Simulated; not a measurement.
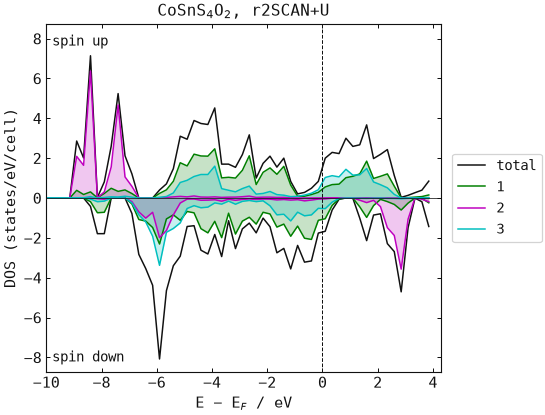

Density of states. Energies are counted from the Fermi level. The partial curves are projected on Löwdin-orthogonalised atomic shells. Spin-down states are drawn negative.

Calculation on CoSnS₄O₂, space group I-42m (No. 121), 8 atoms in the cell.

Method: DFT with r2SCAN, PAW plane waves, Ueff = 6.45 eV on Co d, spin-polarised, 5×5×5 k mesh, 500 eV cutoff, Gaussian smearing of 0.26 eV.

### The numbered curves are projections. Which is which? The candidates: Co 3d, O 2p, S 3p.

1 is S 3p; 2 is Co 3d; 3 is O 2p.

### What is the density of states at the Fermi level?

It is a metal. The density of states at the Fermi level is about 3.1 per eV and cell (mean within 0.25 eV), or 0.39 per atom.

This magnetic state lies 40 meV an atom above the lowest one found. The structure was built from a prototype or by substitution, so it need not be a known phase.

Cost: the run behind this (8 atoms in its input) took 1.9 min of wall time on one thread (processor not recorded). The program was a development build.
